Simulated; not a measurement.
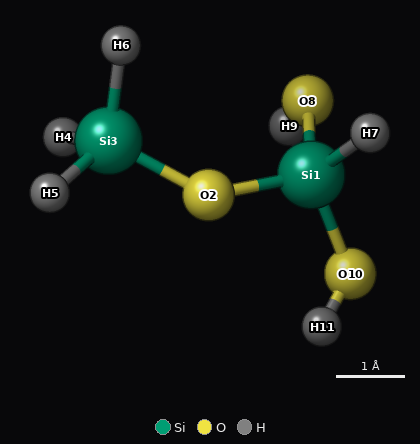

Fig. 1: The input geometry (ball-and-stick view, seen at a tilt; atoms are numbered from 1 in the order of the input). Bond lengths as drawn: H–O 0.97 Å, H–Si 1.49 to 1.51 Å and O–Si 1.67 to 1.68 Å.

## Molecular dynamics of Si₂H₆O₃ (part 1 of 5)

Si₂H₆O₃, computed with RKS PBE/def2-SVP.

It belongs to a series of runs on one base structure; here: dynamics from the start. Figures and captions count atoms from 1; the log counts them from 0 in places.

## What the program printed
```
Engine: dft, x86_64-unknown-linux-gnu
Functional definition: PBE
  parameter kappa = 0.804
  parameter beta = 0.06672455060314922
  exchange = pbe_x(kappa = kappa, mu = beta*pi^2/3)
  correlation = pbe_c(beta = beta)
1169 factors; their error is unknown
mean field evaluation 1: about -21960.7620 eV, gradient 8.7e1 eV
mean field evaluation 2: about -21916.5144 eV, gradient 1.7e2 eV
mean field evaluation 4: about -21973.5269 eV, gradient 1.3e1 eV
mean field evaluation 8: about -21973.8387 eV, gradient 3.0e-1 eV
mean field evaluation 16: about -21973.7635 eV, gradient 2.3e-4 eV
mean field -21973.76349342 eV, -807.5209140312 hartree, gradient 3.4e-5 eV, S^2 0.000000; 0 other end points of the search recorded, 0 dependent functions left out
the calculation of the forces begins
reference -21973.76353284 eV, -807.5209154801 hartree; 29, 29 occupied and 79, 79 virtual orbitals, 1169 factors
md step     0: t =     0.00 fs  T =  1500.0 K  F+E_penalty+E_count = -21973.76349342 eV  E_kin = 1.745010 eV  conserved = -21972.01848343 eV  (27 SCF iters)
these checks for a lower state are left out or cut short: starts, cluster_reference, orbital_swaps, neighbouring_geometries, increment
1169 factors; their error is unknown
mean field -21973.74950938 eV, -807.5204001273 hartree, gradient 1.5e-5 eV, S^2 0.000000; 0 other end points of the search recorded, 0 dependent functions left out
the calculation of the forces begins
reference -21973.74954888 eV, -807.5204015790 hartree; 29, 29 occupied and 79, 79 virtual orbitals, 1169 factors
md step     1: t =     0.50 fs  T =  1488.0 K  F+E_penalty+E_count = -21973.74950938 eV  E_kin = 1.731067 eV  conserved = -21972.01844193 eV  (29 SCF iters)
[... from here on the SCF iterations and repeated set-up lines of each step are left out, up to the last step ...]
md step     2: t =     1.00 fs  T =  1453.4 K  F+E_penalty+E_count = -21973.70925190 eV  E_kin = 1.690808 eV  conserved = -21972.01844352 eV  (30 SCF iters)
md step     3: t =     1.50 fs  T =  1399.6 K  F+E_penalty+E_count = -21973.64675436 eV  E_kin = 1.628253 eV  conserved = -21972.01850138 eV  (30 SCF iters)
md step     4: t =     2.00 fs  T =  1331.8 K  F+E_penalty+E_count = -21973.56782053 eV  E_kin = 1.549356 eV  conserved = -21972.01846461 eV  (29 SCF iters)
md step     5: t =     2.50 fs  T =  1254.9 K  F+E_penalty+E_count = -21973.47837061 eV  E_kin = 1.459910 eV  conserved = -21972.01846012 eV  (29 SCF iters)
md step     6: t =     3.00 fs  T =  1172.9 K  F+E_penalty+E_count = -21973.38299560 eV  E_kin = 1.364521 eV  conserved = -21972.01847501 eV  (29 SCF iters)
md step     7: t =     3.50 fs  T =  1088.1 K  F+E_penalty+E_count = -21973.28434248 eV  E_kin = 1.265866 eV  conserved = -21972.01847646 eV  (30 SCF iters)
md step     8: t =     4.00 fs  T =  1001.6 K  F+E_penalty+E_count = -21973.18362584 eV  E_kin = 1.165152 eV  conserved = -21972.01847403 eV  (30 SCF iters)
md step     9: t =     4.50 fs  T =   913.9 K  F+E_penalty+E_count = -21973.08158222 eV  E_kin = 1.063135 eV  conserved = -21972.01844680 eV  (31 SCF iters)
md step    10: t =     5.00 fs  T =   826.1 K  F+E_penalty+E_count = -21972.97948694 eV  E_kin = 0.961008 eV  conserved = -21972.01847896 eV  (31 SCF iters)
md step    11: t =     5.50 fs  T =   740.4 K  F+E_penalty+E_count = -21972.87978416 eV  E_kin = 0.861304 eV  conserved = -21972.01847983 eV  (30 SCF iters)
md step    12: t =     6.00 fs  T =   659.7 K  F+E_penalty+E_count = -21972.78593890 eV  E_kin = 0.767491 eV  conserved = -21972.01844741 eV  (30 SCF iters)
md step    13: t =     6.50 fs  T =   587.3 K  F+E_penalty+E_count = -21972.70168692 eV  E_kin = 0.683211 eV  conserved = -21972.01847607 eV  (30 SCF iters)
md step    14: t =     7.00 fs  T =   525.6 K  F+E_penalty+E_count = -21972.62991949 eV  E_kin = 0.611442 eV  conserved = -21972.01847753 eV  (31 SCF iters)
md step    15: t =     7.50 fs  T =   475.7 K  F+E_penalty+E_count = -21972.57191544 eV  E_kin = 0.553451 eV  conserved = -21972.01846429 eV  (30 SCF iters)
md step    16: t =     8.00 fs  T =   437.5 K  F+E_penalty+E_count = -21972.52737442 eV  E_kin = 0.508910 eV  conserved = -21972.01846399 eV  (30 SCF iters)
md step    17: t =     8.50 fs  T =   409.8 K  F+E_penalty+E_count = -21972.49519423 eV  E_kin = 0.476727 eV  conserved = -21972.01846751 eV  (31 SCF iters)
md step    18: t =     9.00 fs  T =   392.2 K  F+E_penalty+E_count = -21972.47471468 eV  E_kin = 0.456241 eV  conserved = -21972.01847377 eV  (28 SCF iters)
md step    19: t =     9.50 fs  T =   385.2 K  F+E_penalty+E_count = -21972.46662715 eV  E_kin = 0.448168 eV  conserved = -21972.01845891 eV  (30 SCF iters)
md step    20: t =    10.00 fs  T =   390.8 K  F+E_penalty+E_count = -21972.47310743 eV  E_kin = 0.454641 eV  conserved = -21972.01846684 eV  (30 SCF iters)
md step    21: t =    10.50 fs  T =   411.4 K  F+E_penalty+E_count = -21972.49705461 eV  E_kin = 0.478582 eV  conserved = -21972.01847268 eV  (30 SCF iters)
md step    22: t =    11.00 fs  T =   448.9 K  F+E_penalty+E_count = -21972.54066432 eV  E_kin = 0.522193 eV  conserved = -21972.01847136 eV  (31 SCF iters)
md step    23: t =    11.50 fs  T =   503.4 K  F+E_penalty+E_count = -21972.60408310 eV  E_kin = 0.585611 eV  conserved = -21972.01847215 eV  (30 SCF iters)
md step    24: t =    12.00 fs  T =   572.7 K  F+E_penalty+E_count = -21972.68468647 eV  E_kin = 0.666228 eV  conserved = -21972.01845810 eV  (31 SCF iters)
md step    25: t =    12.50 fs  T =   652.4 K  F+E_penalty+E_count = -21972.77743078 eV  E_kin = 0.758953 eV  conserved = -21972.01847793 eV  (31 SCF iters)
md step    26: t =    13.00 fs  T =   737.2 K  F+E_penalty+E_count = -21972.87606123 eV  E_kin = 0.857594 eV  conserved = -21972.01846733 eV  (31 SCF iters)
md step    27: t =    13.50 fs  T =   821.8 K  F+E_penalty+E_count = -21972.97448858 eV  E_kin = 0.956039 eV  conserved = -21972.01844932 eV  (31 SCF iters)
md step    28: t =    14.00 fs  T =   902.1 K  F+E_penalty+E_count = -21973.06790499 eV  E_kin = 1.049432 eV  conserved = -21972.01847345 eV  (31 SCF iters)
md step    29: t =    14.50 fs  T =   975.4 K  F+E_penalty+E_count = -21973.15318627 eV  E_kin = 1.134721 eV  conserved = -21972.01846530 eV  (31 SCF iters)
md step    30: t =    15.00 fs  T =  1040.3 K  F+E_penalty+E_count = -21973.22864595 eV  E_kin = 1.210179 eV  conserved = -21972.01846675 eV  (30 SCF iters)
md step    31: t =    15.50 fs  T =  1095.9 K  F+E_penalty+E_count = -21973.29335129 eV  E_kin = 1.274889 eV  conserved = -21972.01846212 eV  (30 SCF iters)
md step    32: t =    16.00 fs  T =  1141.4 K  F+E_penalty+E_count = -21973.34629814 eV  E_kin = 1.327834 eV  conserved = -21972.01846409 eV  (31 SCF iters)
md step    33: t =    16.50 fs  T =  1175.6 K  F+E_penalty+E_count = -21973.38614874 eV  E_kin = 1.367663 eV  conserved = -21972.01848564 eV  (31 SCF iters)
md step    34: t =    17.00 fs  T =  1197.5 K  F+E_penalty+E_count = -21973.41158087 eV  E_kin = 1.393135 eV  conserved = -21972.01844585 eV  (30 SCF iters)
md step    35: t =    17.50 fs  T =  1206.5 K  F+E_penalty+E_count = -21973.42205211 eV  E_kin = 1.403590 eV  conserved = -21972.01846190 eV  (30 SCF iters)
md step    36: t =    18.00 fs  T =  1203.5 K  F+E_penalty+E_count = -21973.41858705 eV  E_kin = 1.400098 eV  conserved = -21972.01848895 eV  (31 SCF iters)
md step    37: t =    18.50 fs  T =  1190.9 K  F+E_penalty+E_count = -21973.40392113 eV  E_kin = 1.385473 eV  conserved = -21972.01844846 eV  (28 SCF iters)
md step    38: t =    19.00 fs  T =  1172.0 K  F+E_penalty+E_count = -21973.38195065 eV  E_kin = 1.363483 eV  conserved = -21972.01846734 eV  (31 SCF iters)
md step    39: t =    19.50 fs  T =  1150.2 K  F+E_penalty+E_count = -21973.35652591 eV  E_kin = 1.338051 eV  conserved = -21972.01847538 eV  (29 SCF iters)
md step    40: t =    20.00 fs  T =  1127.4 K  F+E_penalty+E_count = -21973.33006938 eV  E_kin = 1.311598 eV  conserved = -21972.01847157 eV  (29 SCF iters)
md step    41: t =    20.50 fs  T =  1104.0 K  F+E_penalty+E_count = -21973.30279139 eV  E_kin = 1.284319 eV  conserved = -21972.01847207 eV  (29 SCF iters)
md step    42: t =    21.00 fs  T =  1078.1 K  F+E_penalty+E_count = -21973.27266849 eV  E_kin = 1.254220 eV  conserved = -21972.01844817 eV  (29 SCF iters)
md step    43: t =    21.50 fs  T =  1046.9 K  F+E_penalty+E_count = -21973.23644414 eV  E_kin = 1.217957 eV  conserved = -21972.01848685 eV  (31 SCF iters)
md step    44: t =    22.00 fs  T =  1008.0 K  F+E_penalty+E_count = -21973.19116119 eV  E_kin = 1.172694 eV  conserved = -21972.01846703 eV  (31 SCF iters)
md step    45: t =    22.50 fs  T =   960.2 K  F+E_penalty+E_count = -21973.13542420 eV  E_kin = 1.116993 eV  conserved = -21972.01843115 eV  (30 SCF iters)
md step    46: t =    23.00 fs  T =   904.0 K  F+E_penalty+E_count = -21973.07013610 eV  E_kin = 1.051649 eV  conserved = -21972.01848688 eV  (29 SCF iters)
md step    47: t =    23.50 fs  T =   842.3 K  F+E_penalty+E_count = -21972.99836724 eV  E_kin = 0.979898 eV  conserved = -21972.01846967 eV  (29 SCF iters)
md step    48: t =    24.00 fs  T =   778.9 K  F+E_penalty+E_count = -21972.92453939 eV  E_kin = 0.906094 eV  conserved = -21972.01844553 eV  (29 SCF iters)
md step    49: t =    24.50 fs  T =   717.5 K  F+E_penalty+E_count = -21972.85320646 eV  E_kin = 0.834734 eV  conserved = -21972.01847277 eV  (30 SCF iters)
md step    50: t =    25.00 fs  T =   661.3 K  F+E_penalty+E_count = -21972.78781295 eV  E_kin = 0.769339 eV  conserved = -21972.01847377 eV  (31 SCF iters)
md step    51: t =    25.50 fs  T =   611.8 K  F+E_penalty+E_count = -21972.73016061 eV  E_kin = 0.711694 eV  conserved = -21972.01846654 eV  (31 SCF iters)
md step    52: t =    26.00 fs  T =   569.2 K  F+E_penalty+E_count = -21972.68063641 eV  E_kin = 0.662190 eV  conserved = -21972.01844688 eV  (31 SCF iters)
md step    53: t =    26.50 fs  T =   533.4 K  F+E_penalty+E_count = -21972.63903323 eV  E_kin = 0.620564 eV  conserved = -21972.01846926 eV  (31 SCF iters)
md step    54: t =    27.00 fs  T =   504.7 K  F+E_penalty+E_count = -21972.60560849 eV  E_kin = 0.587129 eV  conserved = -21972.01847986 eV  (31 SCF iters)
md step    55: t =    27.50 fs  T =   484.1 K  F+E_penalty+E_count = -21972.58165684 eV  E_kin = 0.563219 eV  conserved = -21972.01843742 eV  (31 SCF iters)
md step    56: t =    28.00 fs  T =   473.5 K  F+E_penalty+E_count = -21972.56936272 eV  E_kin = 0.550898 eV  conserved = -21972.01846518 eV  (29 SCF iters)
md step    57: t =    28.50 fs  T =   474.9 K  F+E_penalty+E_count = -21972.57095159 eV  E_kin = 0.552464 eV  conserved = -21972.01848758 eV  (31 SCF iters)
md step    58: t =    29.00 fs  T =   489.1 K  F+E_penalty+E_count = -21972.58749049 eV  E_kin = 0.569040 eV  conserved = -21972.01845097 eV  (30 SCF iters)
md step    59: t =    29.50 fs  T =   515.3 K  F+E_penalty+E_count = -21972.61793775 eV  E_kin = 0.599481 eV  conserved = -21972.01845633 eV  (30 SCF iters)
md step    60: t =    30.00 fs  T =   550.5 K  F+E_penalty+E_count = -21972.65889423 eV  E_kin = 0.640411 eV  conserved = -21972.01848303 eV  (31 SCF iters)
md step    61: t =    30.50 fs  T =   590.5 K  F+E_penalty+E_count = -21972.70535850 eV  E_kin = 0.686897 eV  conserved = -21972.01846135 eV  (30 SCF iters)
md step    62: t =    31.00 fs  T =   630.6 K  F+E_penalty+E_count = -21972.75206461 eV  E_kin = 0.733620 eV  conserved = -21972.01844454 eV  (29 SCF iters)
md step    63: t =    31.50 fs  T =   667.4 K  F+E_penalty+E_count = -21972.79486925 eV  E_kin = 0.776390 eV  conserved = -21972.01847949 eV  (29 SCF iters)
md step    64: t =    32.00 fs  T =   699.1 K  F+E_penalty+E_count = -21972.83176269 eV  E_kin = 0.813301 eV  conserved = -21972.01846172 eV  (29 SCF iters)
md step    65: t =    32.50 fs  T =   726.1 K  F+E_penalty+E_count = -21972.86309660 eV  E_kin = 0.844646 eV  conserved = -21972.01845065 eV  (29 SCF iters)
md step    66: t =    33.00 fs  T =   750.1 K  F+E_penalty+E_count = -21972.89106959 eV  E_kin = 0.872581 eV  conserved = -21972.01848825 eV  (30 SCF iters)
md step    67: t =    33.50 fs  T =   773.8 K  F+E_penalty+E_count = -21972.91858968 eV  E_kin = 0.900135 eV  conserved = -21972.01845428 eV  (30 SCF iters)
md step    68: t =    34.00 fs  T =   799.0 K  F+E_penalty+E_count = -21972.94798712 eV  E_kin = 0.929521 eV  conserved = -21972.01846624 eV  (30 SCF iters)
md step    69: t =    34.50 fs  T =   826.7 K  F+E_penalty+E_count = -21972.98023778 eV  E_kin = 0.961746 eV  conserved = -21972.01849215 eV  (30 SCF iters)
md step    70: t =    35.00 fs  T =   856.5 K  F+E_penalty+E_count = -21973.01481305 eV  E_kin = 0.996372 eV  conserved = -21972.01844088 eV  (31 SCF iters)
md step    71: t =    35.50 fs  T =   886.9 K  F+E_penalty+E_count = -21973.05025169 eV  E_kin = 1.031778 eV  conserved = -21972.01847369 eV  (31 SCF iters)
md step    72: t =    36.00 fs  T =   916.8 K  F+E_penalty+E_count = -21973.08498044 eV  E_kin = 1.066497 eV  conserved = -21972.01848340 eV  (31 SCF iters)
md step    73: t =    36.50 fs  T =   945.1 K  F+E_penalty+E_count = -21973.11789630 eV  E_kin = 1.099451 eV  conserved = -21972.01844542 eV  (31 SCF iters)
md step    74: t =    37.00 fs  T =   971.5 K  F+E_penalty+E_count = -21973.14860752 eV  E_kin = 1.130133 eV  conserved = -21972.01847430 eV  (31 SCF iters)
md step    75: t =    37.50 fs  T =   995.9 K  F+E_penalty+E_count = -21973.17704450 eV  E_kin = 1.158574 eV  conserved = -21972.01847092 eV  (31 SCF iters)
md step    76: t =    38.00 fs  T =  1018.0 K  F+E_penalty+E_count = -21973.20280731 eV  E_kin = 1.184337 eV  conserved = -21972.01847027 eV  (28 SCF iters)
md step    77: t =    38.50 fs  T =  1036.8 K  F+E_penalty+E_count = -21973.22461984 eV  E_kin = 1.206157 eV  conserved = -21972.01846299 eV  (31 SCF iters)
md step    78: t =    39.00 fs  T =  1050.1 K  F+E_penalty+E_count = -21973.24012797 eV  E_kin = 1.221672 eV  conserved = -21972.01845575 eV  (31 SCF iters)
md step    79: t =    39.50 fs  T =  1055.6 K  F+E_penalty+E_count = -21973.24652171 eV  E_kin = 1.228030 eV  conserved = -21972.01849160 eV  (30 SCF iters)
md step    80: t =    40.00 fs  T =  1051.4 K  F+E_penalty+E_count = -21973.24159901 eV  E_kin = 1.223150 eV  conserved = -21972.01844944 eV  (30 SCF iters)
md step    81: t =    40.50 fs  T =  1036.9 K  F+E_penalty+E_count = -21973.22473678 eV  E_kin = 1.206291 eV  conserved = -21972.01844528 eV  (30 SCF iters)
md step    82: t =    41.00 fs  T =  1013.4 K  F+E_penalty+E_count = -21973.19745670 eV  E_kin = 1.178960 eV  conserved = -21972.01849675 eV  (30 SCF iters)
md step    83: t =    41.50 fs  T =   983.9 K  F+E_penalty+E_count = -21973.16311813 eV  E_kin = 1.144662 eV  conserved = -21972.01845581 eV  (30 SCF iters)
md step    84: t =    42.00 fs  T =   952.0 K  F+E_penalty+E_count = -21973.12593735 eV  E_kin = 1.107485 eV  conserved = -21972.01845252 eV  (30 SCF iters)
md step    85: t =    42.50 fs  T =   920.7 K  F+E_penalty+E_count = -21973.08962652 eV  E_kin = 1.071142 eV  conserved = -21972.01848418 eV  (31 SCF iters)
md step    86: t =    43.00 fs  T =   892.1 K  F+E_penalty+E_count = -21973.05630007 eV  E_kin = 1.037829 eV  conserved = -21972.01847138 eV  (31 SCF iters)
md step    87: t =    43.50 fs  T =   866.3 K  F+E_penalty+E_count = -21973.02628170 eV  E_kin = 1.007825 eV  conserved = -21972.01845719 eV  (31 SCF iters)
md step    88: t =    44.00 fs  T =   842.6 K  F+E_penalty+E_count = -21972.99866281 eV  E_kin = 0.980204 eV  conserved = -21972.01845859 eV  (29 SCF iters)
md step    89: t =    44.50 fs  T =   819.9 K  F+E_penalty+E_count = -21972.97233281 eV  E_kin = 0.953854 eV  conserved = -21972.01847866 eV  (30 SCF iters)
md step    90: t =    45.00 fs  T =   798.1 K  F+E_penalty+E_count = -21972.94693101 eV  E_kin = 0.928471 eV  conserved = -21972.01846050 eV  (30 SCF iters)
md step    91: t =    45.50 fs  T =   777.7 K  F+E_penalty+E_count = -21972.92320790 eV  E_kin = 0.904760 eV  conserved = -21972.01844756 eV  (30 SCF iters)
md step    92: t =    46.00 fs  T =   760.2 K  F+E_penalty+E_count = -21972.90285944 eV  E_kin = 0.884382 eV  conserved = -21972.01847786 eV  (31 SCF iters)
md step    93: t =    46.50 fs  T =   747.3 K  F+E_penalty+E_count = -21972.88788632 eV  E_kin = 0.869419 eV  conserved = -21972.01846722 eV  (30 SCF iters)
md step    94: t =    47.00 fs  T =   740.4 K  F+E_penalty+E_count = -21972.87976061 eV  E_kin = 0.861303 eV  conserved = -21972.01845781 eV  (31 SCF iters)
md step    95: t =    47.50 fs  T =   739.5 K  F+E_penalty+E_count = -21972.87874762 eV  E_kin = 0.860281 eV  conserved = -21972.01846633 eV  (27 SCF iters)
md step    96: t =    48.00 fs  T =   743.8 K  F+E_penalty+E_count = -21972.88371734 eV  E_kin = 0.865249 eV  conserved = -21972.01846790 eV  (29 SCF iters)
md step    97: t =    48.50 fs  T =   751.5 K  F+E_penalty+E_count = -21972.89276884 eV  E_kin = 0.874299 eV  conserved = -21972.01846969 eV  (29 SCF iters)
md step    98: t =    49.00 fs  T =   761.5 K  F+E_penalty+E_count = -21972.90432436 eV  E_kin = 0.885868 eV  conserved = -21972.01845681 eV  (29 SCF iters)
md step    99: t =    49.50 fs  T =   773.4 K  F+E_penalty+E_count = -21972.91814798 eV  E_kin = 0.899682 eV  conserved = -21972.01846576 eV  (29 SCF iters)
md step   100: t =    50.00 fs  T =   788.4 K  F+E_penalty+E_count = -21972.93569068 eV  E_kin = 0.917215 eV  conserved = -21972.01847543 eV  (29 SCF iters)
md step   101: t =    50.50 fs  T =   808.8 K  F+E_penalty+E_count = -21972.95942197 eV  E_kin = 0.940952 eV  conserved = -21972.01847025 eV  (29 SCF iters)
md step   102: t =    51.00 fs  T =   836.4 K  F+E_penalty+E_count = -21972.99145910 eV  E_kin = 0.972995 eV  conserved = -21972.01846362 eV  (29 SCF iters)
md step   103: t =    51.50 fs  T =   871.3 K  F+E_penalty+E_count = -21973.03206288 eV  E_kin = 1.013595 eV  conserved = -21972.01846785 eV  (29 SCF iters)
md step   104: t =    52.00 fs  T =   911.5 K  F+E_penalty+E_count = -21973.07890202 eV  E_kin = 1.060412 eV  conserved = -21972.01848953 eV  (29 SCF iters)
md step   105: t =    52.50 fs  T =   953.3 K  F+E_penalty+E_count = -21973.12745644 eV  E_kin = 1.109005 eV  conserved = -21972.01845190 eV  (29 SCF iters)
md step   106: t =    53.00 fs  T =   991.8 K  F+E_penalty+E_count = -21973.17221217 eV  E_kin = 1.153762 eV  conserved = -21972.01844994 eV  (29 SCF iters)
md step   107: t =    53.50 fs  T =  1022.7 K  F+E_penalty+E_count = -21973.20825372 eV  E_kin = 1.189757 eV  conserved = -21972.01849696 eV  (30 SCF iters)
md step   108: t =    54.00 fs  T =  1043.6 K  F+E_penalty+E_count = -21973.23251261 eV  E_kin = 1.214067 eV  conserved = -21972.01844523 eV  (30 SCF iters)
md step   109: t =    54.50 fs  T =  1053.7 K  F+E_penalty+E_count = -21973.24429499 eV  E_kin = 1.225848 eV  conserved = -21972.01844671 eV  (30 SCF iters)
md step   110: t =    55.00 fs  T =  1054.3 K  F+E_penalty+E_count = -21973.24504329 eV  E_kin = 1.226551 eV  conserved = -21972.01849227 eV  (29 SCF iters)
```

The PBE/def2-SVP dynamics run behind this (11 atoms in its input) needed 4.6 min of wall time on 2 threads of AMD EPYC 7R43 (Zen 3), with a peak memory of 0.16 GiB. The command was `dft run input.yaml --threads 2 --pin off --max-ram 3072MiB --backend cpu --events-out ev --progress --plain --runs-dir out`. The host was shared with other jobs. The program was a development build.
